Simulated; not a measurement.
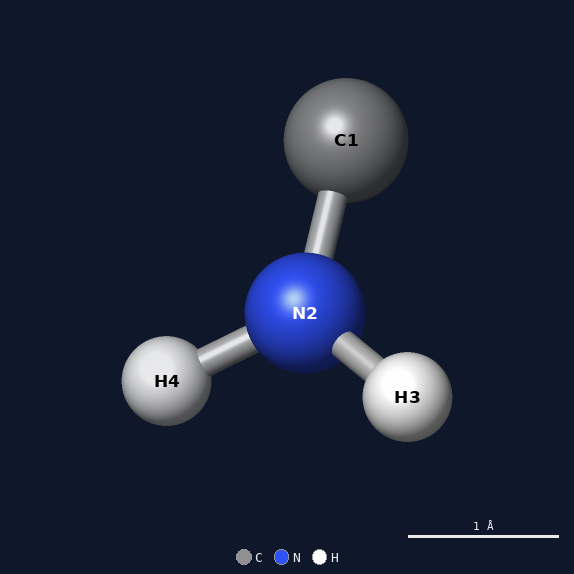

Orthographic view with a scale bar. State: charge +1, singlet. Computed geometry: PBE-D4/def2-SVP optimisation. No frequency run is at hand to confirm it as a minimum.

Reconstruct the coordinates (Å) as seen: x to the right, y up, z towards the viewer, origin at the mean of the atomic positions.

```xyz
4
CH2N
C    0.27   1.12  -0.40
N   -0.01  -0.03   0.01
H    0.68  -0.60   0.58
H   -0.93  -0.49  -0.20
```

Run time: the calculation behind this (4 atoms in its input) needed 2.5 s of wall time on 2 threads of Arm Neoverse V2. The host was shared with other jobs. The program was a development build.
